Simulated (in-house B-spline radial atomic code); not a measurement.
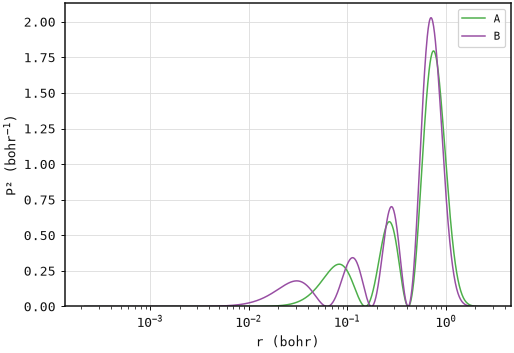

U¹⁸⁺ (Z = 92, 74 electrons); electrons: [Xe] 4f14 5d6 (open shells shared over both j by 2j + 1). All numbers are computed, not measured: Dirac-Coulomb OLYP, spherical fractional occupations, Fermi nucleus, basis-set limit (an in-house B-spline radial code).

The plot shows the radial probability densities P² (large components) of 5d3/2 and 5p3/2.

**Which curve belongs to which orbital?**

A is 5d3/2; B is 5p3/2. 5p3/2: outer maximum at 0.708 bohr, ⟨r⟩ = 0.736 bohr, 3 nodes, eigenvalue −525.2 eV; 5d3/2: outer maximum at 0.751 bohr, ⟨r⟩ = 0.791 bohr, 2 nodes, eigenvalue −429.0 eV.

The calculation behind this took 1.1 s on one thread (processor not recorded).
